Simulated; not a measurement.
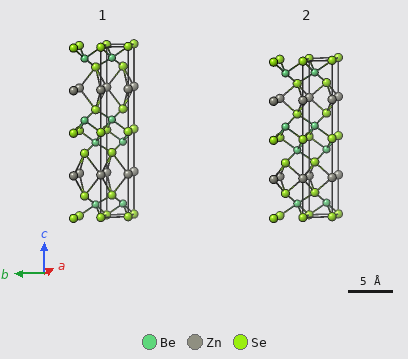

Two geometries of crystalline Be₂ZnSe₃ (a generated structure, set up in P6_3/mmc) (coarse preliminary run), drawn at one scale. One is the start of a relaxation, the other its converged end. A ball-and-stick model of the cell of the calculation, repeated 1 × 2 × 1 with one cell outlined, seen from a free direction.

Level of theory: DFT PBE, scalar-relativistic, plane waves, PAW. Set-up: plane-wave cutoff 420 eV; k-point mesh 6 × 6 × 1; occupations gaussian; smearing width 0.1 eV; no spin polarisation; cell and atoms relaxed; force threshold 0.04 eV/Å; at most 70 steps.

**Which geometry has the lower energy?**

Structure 2 is the relaxed one. After 8 accepted moves (10 points after the start) the energy has fallen by 266 meV per atom. Largest force component: 1.8 eV/Å at the start, 0.0054 eV/Å at the end. The pressure goes from 12.44 to 0.01 GPa. The line search rejected the trial step at point 6 of the run, counted from 0. At 1 point the geometry stayed and the basis and grid were re-selected for the new cell (energy shift of 0.3 meV per atom at most each time). The largest moves relative to the cell, 0.50 Å, are those of Se atoms. Largest moves by element: Se 0.50 Å, Be 0.20 Å. Zn stays in place. Cell: a = b 3.318 → 3.558 Å (+7.2 %), c 19.746 → 18.133 Å (−8.2 %). Volume +5.6 %. Some distances before and after: Se–Zn 3.128 → 2.712 Å, Se–Se 3.121 → 3.443 Å, Be–Se 2.216 → 2.444 Å, Be–Se 2.344 → 2.508 Å. Among the angles between lasting bonds that change: Se–Be–Se 97.0° → 93.4°, Be–Se–Be 97.0° → 93.4°, Se–Be–Se 175.0° → 177.8°. The space group stays P6_3/mmc (No. 194). The run took 28 s on 1 thread of AMD EPYC 9R45 96-Core Processor (Zen 5) (shared host), peak memory 0.57 GiB.
